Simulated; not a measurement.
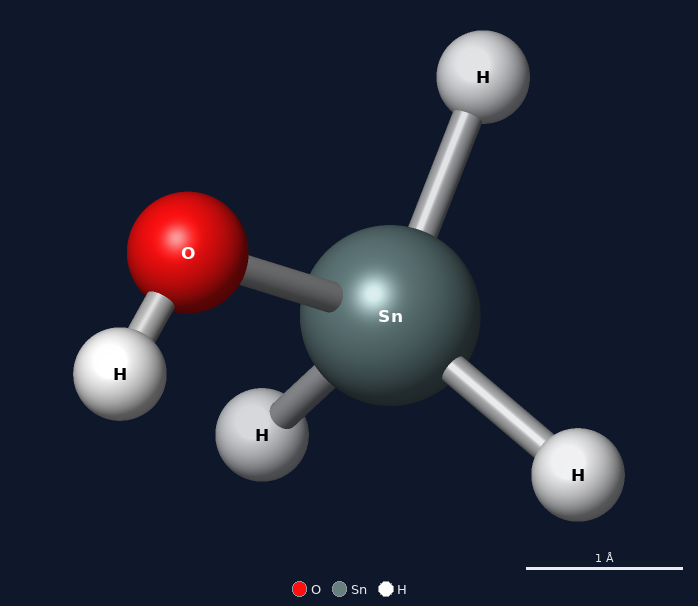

The picture shows the input geometry.

Input:

```yaml
crystal:
  periodic: [false, false, false]
  atoms:
    - {symbol: O, position_ang: [0.914312, -0.752439, 0.930796]}
    - {symbol: Sn, position_ang: [-0.282347, 0.354232, -0.175111]}
    - {symbol: H, position_ang: [1.150181, -1.585079, 0.516790]}
    - {symbol: H, position_ang: [-1.721080, -0.523090, -0.461499]}
    - {symbol: H, position_ang: [0.514103, 0.711635, -1.644657]}
    - {symbol: H, position_ang: [-0.533069, 1.730741, 0.787381]}
basis:
  gaussian: {orbitals: def2-SVP}
hamiltonian: {xc: {name: r2SCAN}, dispersion: d3bj}
md: {timestep: 1 fs, n_steps: 50, ensemble: nvt_nose_hoover, temperature: 700, initial_velocities: maxwell_boltzmann, seed: 648}
```

It was started with:

```sh
dft run in.yaml --threads 4 --pin off --events-out ev --progress --plain --max-ram 10444MiB
```

Output (its end):

```
mean field -7942.12088220 eV, -291.8675590579 hartree, gradient 2.3e-5 eV, S^2 0.000000; 0 other end points of the search recorded, 0 dependent functions left out
the calculation of the forces begins
reference -7942.12089281 eV, -291.8675594480 hartree; 17, 17 occupied and 43, 43 virtual orbitals, 666 factors
md step    49: t =    49.00 fs  T =   314.9 K  F+E_penalty+E_count = -7942.14053833 eV  E_kin = 0.162829 eV  conserved = -7942.00037993 eV  (26 SCF iters)
these checks for a lower state are left out or cut short: starts, cluster_reference, orbital_swaps, neighbouring_geometries, increment
666 factors; their error is unknown
mean field -7942.14212913 eV, -291.8683398683 hartree, gradient 1.3e-5 eV, S^2 0.000000; 0 other end points of the search recorded, 0 dependent functions left out
the calculation of the forces begins
reference -7942.14213975 eV, -291.8683402585 hartree; 17, 17 occupied and 43, 43 virtual orbitals, 666 factors
666 factors; their error is unknown
mean field -7942.14212913 eV, -291.8683398683 hartree, gradient 1.3e-5 eV, S^2 0.000000; 1 other end points of the search recorded, 0 dependent functions left out
the calculation of the forces begins
reference -7942.14213975 eV, -291.8683402585 hartree; 17, 17 occupied and 43, 43 virtual orbitals, 666 factors
md step    50: t =    50.00 fs  T =   359.4 K  F+E_penalty+E_count = -7942.16178651 eV  E_kin = 0.185848 eV  conserved = -7941.99950041 eV  (25 SCF iters)
Total energy: -7942.16179713 eV, -291.8690626540 hartree
Atom 0 at     0.925241    -0.769658     0.970214 Å, force    -0.886204     1.914321     0.764697 eV/Å
Atom 1 at    -0.282191     0.354613    -0.179328 Å, force    -0.497237     0.376455    -0.484947 eV/Å
Atom 2 at     1.181022    -1.456518     0.406296 Å, force     1.000092    -2.215385    -1.255066 eV/Å
Atom 3 at    -1.839554    -0.437390    -0.444272 Å, force     0.553280     0.127992     0.106649 eV/Å
Atom 4 at     0.333242     0.814839    -1.826340 Å, force    -0.140768    -0.331050     1.076791 eV/Å
Atom 5 at    -0.456459     1.641715     0.933275 Å, force    -0.029163     0.127667    -0.208125 eV/Å
Dipole moment:    -0.068655    -0.043901    -0.358932 e Å
```

The calculation finished and met its thresholds.

Timing: the run behind this (6 atoms in its input) needed 36 s (wall time) on 4 threads of Arm Neoverse V1. The host was shared, and the program was a development build.
